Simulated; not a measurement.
# BGeN+ (doublet): inputs that go wrong

3 inputs are run for BGeN+ (doublet) as typed; the log has to tell whether the result can be used and what must change.

The runs use an electronic-structure code, Gaussian basis; the settings change from run to run.

29 further runs of the same task are left out: 8 for a known fault of the program, 9 that didn't finish, 12 set aside as unsound or not needed. Runs told in other sessions of the task aren't counted.

## Step 1: What is computed

The geometry is a PBE0/def2-TZVP stationary point (not a proven minimum) of the parent state, kept for this charge and spin. No spin-orbit coupling is included. The filled d shell of Ge may be among the frozen orbitals whatever the setting's name suggests.

3 atoms, charge 1, spin multiplicity 2.

Atoms are counted from 1 here; the program's logs count them from 0.

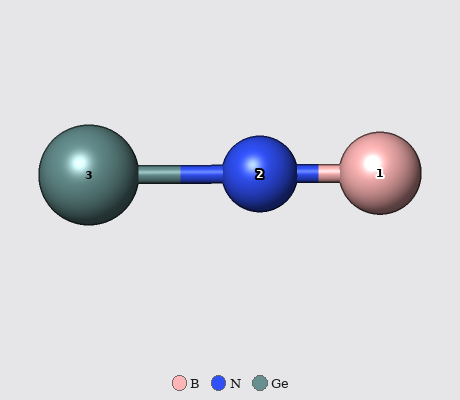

The geometry (boron pink, nitrogen blue, germanium teal); atoms are numbered from 1 in the order of the file.

Geometry (Å):

| atom | x (Å) | y (Å) | z (Å) |
| --- | --- | --- | --- |
| B1 | 0.0000 | 0.0000 | -1.4446 |
| N2 | 0.0000 | 0.0000 | -0.1777 |
| Ge3 | 0.0000 | 0.0000 | 1.6223 |

## Step 2: Try 1

File in.yaml:

```yaml
crystal:
  periodic: [false, false, false]
  atoms:
    - {symbol: B, position_ang: [0.000000, 0.000000, -1.444600]}
    - {symbol: N, position_ang: [0.000000, 0.000000, -0.177700]}
    - {symbol: Ge, position_ang: [0.000000, 0.000000, 1.622300]}
basis:
  gaussian: {orbitals: cc-pVDZ}
total_charge: 1
magnetization: {spin_polarized: false, initial_magnetization: 1}
correlation: {active_space: {window: {electrons: 3, orbitals: 3}, states: [{multiplicity: 2, weights: [1, 1]}], root: 5}}
```

The run is started by

```console
dft run in.yaml --threads 1 --pin off --events-out ev --progress --plain --max-ram 2393MiB
```

Log:

```text
Error: the active space averages no state 5, counted from zero
```

Run time: 0.03 s. Hardware: 1 thread of Arm Neoverse N1, shared host.

**Diagnosis.** The run was refused. The root asked for lies beyond the states averaged. To mend it, average more states or name a lower root.

## Step 3: Try 2

File in.yaml:

```yaml
crystal:
  periodic: [false, false, false]
  atoms:
    - {symbol: B, position_ang: [0.000000, 0.000000, -1.444600]}
    - {symbol: N, position_ang: [0.000000, 0.000000, -0.177700]}
    - {symbol: Ge, position_ang: [0.000000, 0.000000, 1.622300]}
basis:
  gaussian: {orbitals: STO-3G}
total_charge: 1
magnetization: {spin_polarized: false, initial_magnetization: 2}
correlation: {method: sc_nevpt2, electrons: valence, active_space: {window: {electrons: 5, orbitals: 7}, states: [{multiplicity: 2, weights: [1, 0.5]}], root: 0}}
scf: {lower_state_search: light}
```

The command is unchanged.

Log:

```text
Error: a molecule whose nuclei and cores have a total charge of 44 cannot have a net charge of 1 together with 2 unpaired electrons
```

It took 0.03 s on 1 thread of Arm Neoverse N1, shared host.

Diagnosis: The run was refused. The number of unpaired electrons doesn't fit the electron count. Cure: make charge and initial_magnetization agree.

## Step 4: Try 3

File in.yaml:

```yaml
crystal:
  periodic: [false, false, false]
  atoms:
    - {symbol: B, position_ang: [0.000000, 0.000000, -1.444600]}
    - {symbol: N, position_ang: [0.000000, 0.000000, -0.177700]}
    - {symbol: Ge, position_ang: [0.000000, 0.000000, 1.622300]}
basis:
  gaussian: {orbitals: cc-pVDZ}
total_charge: 1
correlation: {method: sc_nevpt2, electrons: valence, active_space: {window: {electrons: 3, orbitals: 3}}}
accuracy: high
scf: {omitted_lower_state_checks: [cluster_reference]}
magnetization: {spin_polarized: true, initial_magnetization: 1}
```

Launched as before.

Log:

```text
Error: invalid value for `correlation.active_space`: it starts from restricted Hartree–Fock orbitals; set hamiltonian.xc: hf without magnetization.spin_polarized
```

Run time: 0.03 s. Hardware: 1 thread of Arm Neoverse N1, shared host.

What is wrong: The run was refused. An active space is asked on unrestricted orbitals. Fix: drop spin_polarized: true.

## Step 5: Summary

| try | level | ended | cause | time |
| --- | --- | --- | --- | --- |
| 1 | CASSCF(3,3)/cc-pVDZ | refused | the root asked for lies beyond the states averaged | 0.03 s |
| 2 | NEVPT2(5,7)/STO-3G | refused | the number of unpaired electrons doesn't fit the electron count | 0.03 s |
| 3 | NEVPT2(3,3)/cc-pVDZ | refused | an active space is asked on unrestricted orbitals | 0.03 s |

3 refused.
